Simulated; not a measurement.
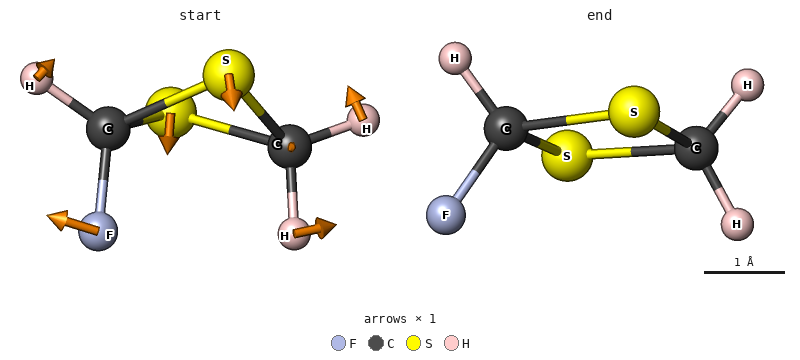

The structure of C2H3FS2 before (left) and after (right) a relaxation, at one scale. The orange arrows give the displacements, at their true length.

Style: ball-and-stick. Shown at a tilt.

The run was meant to prepare an end point of a later path (hydrogen shift) calculation, from a guessed geometry; whether the relaxed structure still is that end point isn't judged here.

Level of theory: RKS PBE0/6-31G.

The input:
```yaml
crystal:
  periodic: [false, false, false]
  atoms:
    - { symbol: F, position_ang: [-1.6278, -0.2488, 0.7675] }
    - { symbol: C, position_ang: [-0.7078, 0.716, 0.6069] }
    - { symbol: S, position_ang: [0.9182, 0.0695, 1.022] }
    - { symbol: C, position_ang: [0.7887, -0.6741, -0.6142] }
    - { symbol: S, position_ang: [-0.1216, 0.8473, -1.1392] }
    - { symbol: H, position_ang: [-0.9481, 1.691, 1.0766] }
    - { symbol: H, position_ang: [1.668, -0.896, -1.146] }
    - { symbol: H, position_ang: [0.1225, -1.5621, -0.6292] }
basis:
  gaussian: { orbitals: "6-31G" }
hamiltonian:
  xc: pbe0
relax:
  f_tol: 0.02
  max_steps: 50
```

Run as
```bash
dft run input.yaml --threads 1 --pin off --max-ram 2048MiB --backend cpu --events-out ev --progress --plain --runs-dir out
```

> What changed between the two?

After 7 geometry steps the energy has fallen by 23.7 kcal/mol. The largest force component goes from 4.3 to 0.0032 eV/Å. The atom that moves furthest after the best rigid fit is F1 (0.70 Å). Largest moves by element: F 0.70 Å, H 0.59 Å, S 0.54 Å, C 0.09 Å. Some distances before and after: S3–C4 1.802 → 1.888 Å, C2–S3 1.798 → 1.877 Å, F1–C2 1.343 → 1.404 Å, C4–S5 1.849 → 1.888 Å. Bond angles that change, for instance: S3–C2–S5 87.5° → 97.0°, S3–C4–S5 87.3° → 96.2°, F1–C2–H6 115.6° → 107.7°. Among other motions, torsion angles change about S3–C4 by about 35°, C4–S5 by about 35°, C2–S5 by about 30°.

Run time: the PBE0/6-31G relaxation behind this (8 atoms in its input) needed 49 s of wall time on one thread of Arm Neoverse N1, with a peak memory of 0.15 GiB. The host was shared with other jobs. The program was a development build.
